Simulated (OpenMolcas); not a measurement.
## CHClFNOSi: single-point calculation (part 1 of 2)

System: CHClFNOSi, SMILES O=C=N[SiH](F)Cl.
Method: CASPT2/ANO-L-VDZP (OpenMolcas 26.06).

The geometry comes from this level: PBE0-D4/def2-TZVP.

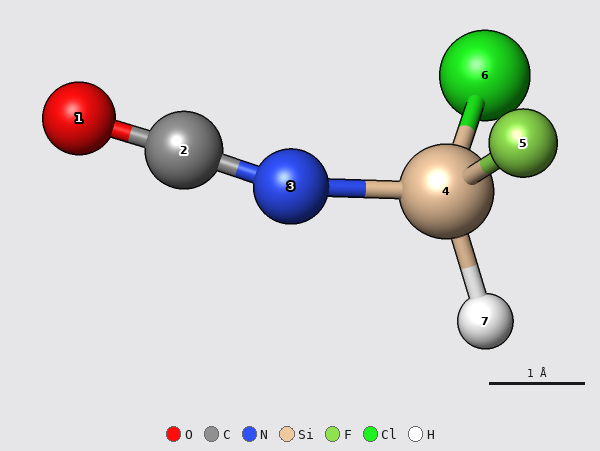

**Figure 1.** The structure as given in the input (ball-and-stick view, seen at a tilt; atoms are numbered from 1 in the order of the input).

### The input
```
&gateway
  coord
  7
  angstrom
  O        0.815200      -2.357500       1.658700
  C        0.512200      -1.559700       0.874600
  N        0.199300      -0.771000       0.028300
  Si      -0.274200       0.722000      -0.596700
  F        0.917700       1.292700      -1.464400
  Cl      -0.652900       2.033600       0.904000
  H       -1.456100       0.571700      -1.450200
  basis=ANO-L-VDZP
  group=NoSym
  ricd

&seward

&rasscf
  fileorb=$CurrDir/step2.RasOrb
  spin=1
  nactel=4 0 0
  inactive=29
  ras2=4
  thrs=1e-10 0.0001 1e-05
  orblisting=Nothing
  orbappear=Compact

&caspt2
  ipea=0.15
  shift=0.1
```

Run on 1 thread of Intel Xeon @ 2.50GHz (Skylake/Cascade Lake), 160 GiB of memory available, shared host.

Run as:
```bash
export MOLCAS_MEM=1860
pymolcas step3.inp > step3.log
```

### Log
```
--- Start Module: gateway ---

                                              &GATEWAY

                       available to each process: 1.9 GB of memory, 1 thread

++    Symmetry information:
      ---------------------

                    Character Table for C1

                             E
                    a        1  x, y, xy, Rz, z, xz, Ry, yz, Rx, I
--

++    Basis set information:
      ----------------------

      Basis set label: O.ANO-L...3S2P1D.

      Electronic valence basis set:
      ------------------
      Associated Effective Charge   8.000000 au
      Associated Actual Charge      8.000000 au
      Nuclear Model: Point charge

      Shell  nPrim  nBasis  Cartesian Spherical Contaminant
         s      14       3        X
         p       9       2        X
         d       4       1                 X

      Basis set label: C.ANO-L...3S2P1D.

      Electronic valence basis set:
      ------------------
      Associated Effective Charge   6.000000 au
      Associated Actual Charge      6.000000 au
      Nuclear Model: Point charge

      Shell  nPrim  nBasis  Cartesian Spherical Contaminant
         s      14       3        X
         p       9       2        X
         d       4       1                 X

      Basis set label: N.ANO-L...3S2P1D.

      Electronic valence basis set:
      ------------------
      Associated Effective Charge   7.000000 au
      Associated Actual Charge      7.000000 au
      Nuclear Model: Point charge

      Shell  nPrim  nBasis  Cartesian Spherical Contaminant
         s      14       3        X
         p       9       2        X
         d       4       1                 X

      Basis set label: SI.ANO-L...4S3P1D.

      Electronic valence basis set:
      ------------------
      Associated Effective Charge  14.000000 au
      Associated Actual Charge     14.000000 au
      Nuclear Model: Point charge

      Shell  nPrim  nBasis  Cartesian Spherical Contaminant
         s      17       4        X
         p      12       3        X
         d       5       1                 X

      Basis set label: F.ANO-L...3S2P1D.

      Electronic valence basis set:
      ------------------
      Associated Effective Charge   9.000000 au
      Associated Actual Charge      9.000000 au
      Nuclear Model: Point charge

      Shell  nPrim  nBasis  Cartesian Spherical Contaminant
         s      14       3        X
         p       9       2        X
         d       4       1                 X

      Basis set label: CL.ANO-L...4S3P1D.

      Electronic valence basis set:
      ------------------
      Associated Effective Charge  17.000000 au
      Associated Actual Charge     17.000000 au
      Nuclear Model: Point charge

      Shell  nPrim  nBasis  Cartesian Spherical Contaminant
         s      17       4        X
         p      12       3        X
         d       5       1                 X

      Basis set label: H.ANO-L...2S1P.

      Electronic valence basis set:
      ------------------
      Associated Effective Charge   1.000000 au
      Associated Actual Charge      1.000000 au
      Nuclear Model: Point charge

      Shell  nPrim  nBasis  Cartesian Spherical Contaminant
         s       8       2        X
         p       4       1        X
--

++    Molecular structure info:
      -------------------------

                    ************************************************
                    **** Cartesian Coordinates / bohr, angstrom ****
                    ************************************************

     Center  Label                x              y              z                     x              y              z
        1      O1               1.540505      -4.455029       3.134489              0.815200      -2.357500       1.658700
        2      C2               0.967918      -2.947406       1.652754              0.512200      -1.559700       0.874600
        3      N3               0.376622      -1.456979       0.053479              0.199300      -0.771000       0.028300
        4      SI4             -0.518163       1.364382      -1.127600             -0.274200       0.722000      -0.596700
        5      F5               1.734202       2.442849      -2.767315              0.917700       1.292700      -1.464400
        6      CL6             -1.233802       3.842947       1.708312             -0.652900       2.033600       0.904000
        7      H7              -2.751630       1.080356      -2.740481             -1.456100       0.571700      -1.450200

                    ***************************************
                    *    InterNuclear Distances / bohr    *
                    ***************************************

               1 O1            2 C2            3 N3            4 SI4           5 F5            6 CL6
    1 O1       0.000000
    2 C2       2.190050        0.000000
    3 N3       4.453712        2.264660        0.000000
    4 SI4      7.501271        5.341378        3.186796        0.000000
    5 F5       9.080172        7.012778        5.000856        2.987458        0.000000
    6 CL6      8.864940        7.138596        5.781103        3.833774        5.549825        0.000000
    7 H7       9.142111        7.025555        4.902066        2.769555        4.688261        5.452290

               7 H7
    7 H7       0.000000

                    *******************************************
                    *    InterNuclear Distances / angstrom    *
                    *******************************************

               1 O1            2 C2            3 N3            4 SI4           5 F5            6 CL6
    1 O1       0.000000
    2 C2       1.158925        0.000000
    3 N3       2.356803        1.198406        0.000000
    4 SI4      3.969501        2.826536        1.686380        0.000000
    5 F5       4.805020        3.711002        2.646339        1.580894        0.000000
    6 CL6      4.691124        3.777582        3.059228        2.028746        2.936841        0.000000
    7 H7       4.837797        3.717764        2.594061        1.465585        2.480921        2.885228

               7 H7
    7 H7       0.000000

                    **************************************
                    *    Valence Bond Angles / degree    *
                    **************************************
                          Atom centers                 Phi
                      1 O1       2 C2       3 N3       177.57
                      5 F5       4 SI4      7 H7       108.99
--

            Nuclear Potential Energy            337.96176144 au

--- Stop Module: gateway /rc=_RC_ALL_IS_WELL_ ---
--- Module gateway spent 2 seconds ---

--- Start Module: seward ---

                                              &SEWARD

                       available to each process: 1.9 GB of memory, 1 thread

               SEWARD will generate:
                  Multipole Moment integrals up to order  2
                  Kinetic Energy integrals
                  Nuclear Attraction integrals (point charge)
                  One-Electron Hamiltonian integrals
                  Velocity integrals
                  Orbital angular momentum around (  0.1125   0.7445   0.3487 )
                  Velocity quadrupole around (  0.1125   0.7445   0.3487 )
                  RI decomposed two-electron repulsion integrals stored Cholesky style
                   - acCD auxiliary basis
                   - CD Threshold:   1.00E-04

                   Integrals are discarded if absolute value <: 1.00E-14
                   Integral cutoff threshold is set to       <: 1.00E-16

            Nuclear Potential Energy            337.96176144 au

      Basis set specifications :
      Symmetry species         a
      Basis functions           97

--- Stop Module: seward /rc=_RC_ALL_IS_WELL_ ---
--- Module seward spent 3 seconds ---

--- Start Module: rasscf ---

                                              &RASSCF

                       available to each process: 1.9 GB of memory, 1 thread

      Header of the ONEINT file:
      --------------------------

      OrdInt status: non-squared

      Cartesian coordinates in angstrom:
      -----------------------------------------------------
      No.  Label        X            Y            Z
      -----------------------------------------------------
       1   O1         0.81520000  -2.35750000   1.65870000
       2   C2         0.51220000  -1.55970000   0.87460000
       3   N3         0.19930000  -0.77100000   0.02830000
       4   SI4       -0.27420000   0.72200000  -0.59670000
       5   F5         0.91770000   1.29270000  -1.46440000
       6   CL6       -0.65290000   2.03360000   0.90400000
       7   H7        -1.45610000   0.57170000  -1.45020000
      -----------------------------------------------------
      Nuclear repulsion energy =  337.96176144

++    Wave function specifications:
      -----------------------------

      Number of closed shell electrons          58
      Number of electrons in active shells       4
      Max number of holes in RAS1 space          0
      Max nr of electrons in RAS3 space          0
      Number of inactive orbitals               29
      Number of active orbitals                  4
      Number of secondary orbitals              64
      Spin quantum number                      0.0
      State symmetry                             1
--

++    Orbital specifications:
      -----------------------

      Symmetry species                           1
                                                 a
      Frozen orbitals                            0
      Inactive orbitals                         29
      Active orbitals                            4
      RAS1 orbitals                              0
      RAS2 orbitals                              4
      RAS3 orbitals                              0
      Secondary orbitals                        64
      Deleted orbitals                           0
      Number of basis functions                 97
--

++    CI expansion specifications:
      ----------------------------

      Number of CSFs                            20
      Number of spin combinations               21
      Number of determinants                    36
      Number of root(s) required                 1
      Root chosen for geometry opt.              1
      CI root used                               1

      highest root included in the CI            1
      max. size of the explicit Hamiltonian     20
--

++    Optimization specifications:
      ----------------------------

      RASSCF algorithm: LK RI/DF
      Maximum number of macro iterations       200
      Maximum number of SX iterations          100
      Threshold for RASSCF energy            1.000E-10
      Threshold for max MO rotation          1.000E-04
      Threshold for max BLB element          1.000E-05
      Level shift parameter                  5.000E-01
      Make Quasi-Newton update
--

      The MO-coefficients are taken from the file:
      step2.RasOrb
      Title: RASSCF average (pseudo-natural) orbitals

      Total molecular charge    0.00

      ************************************************************************************************************************
      *                                            Wave function control section                                             *
      ************************************************************************************************************************

                                         RASSCF iterations: Energy and convergence statistics
                                         ----------------------------------------------------
```

Time and hardware: the OpenMolcas run behind this (7 atoms in its input) needed 14 s of wall time on one thread of Intel Xeon Platinum 8259CL (Skylake/Cascade Lake). The machine was shared with other jobs.
